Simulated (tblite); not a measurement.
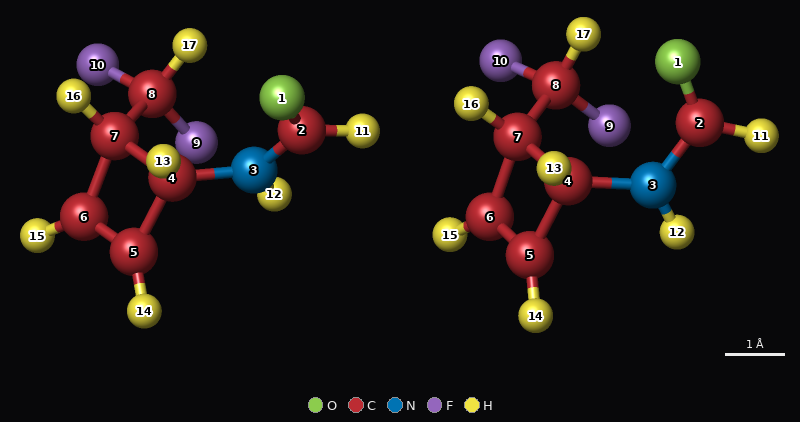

Two geometries of C6H7F2NO, drawn at one scale. One is the start of a relaxation, the other its converged end. A ball-and-stick model, seen at a tilt.

These are results of GFN2-xTB geometry optimisation, gas phase (tblite 0.8.0), not measurements. 

Question: Which of the two is the end point?

Answer: The left one is the relaxed one. Over 108 geometry steps the energy falls by 20.0 kJ/mol. O1 moves most after the best rigid fit: 1.12 Å. Largest moves by element: O 1.12 Å, H 0.86 Å, F 0.43 Å, C 0.39 Å, N 0.30 Å. Near-neighbour distances that change, for instance: N3–C4 1.476 → 1.435 Å, C2–N3 1.378 → 1.349 Å, C4–C5 1.532 → 1.509 Å, C5–C6 1.353 → 1.329 Å. Bond angles that change, for instance: N3–C4–C5 109.4° → 116.8°, N3–C4–H13 112.0° → 107.0°, C4–C7–C8 119.6° → 115.4°. Among other motions, torsion angles change about N3–C4 by about 35°.

Run time: the GFN2-xTB geometry optimisation behind this (17 atoms in its input) took 2.2 s of wall time on one thread of Intel Xeon at 2.5 GHz, with a peak memory of 0.18 GiB. The host was shared with other jobs.
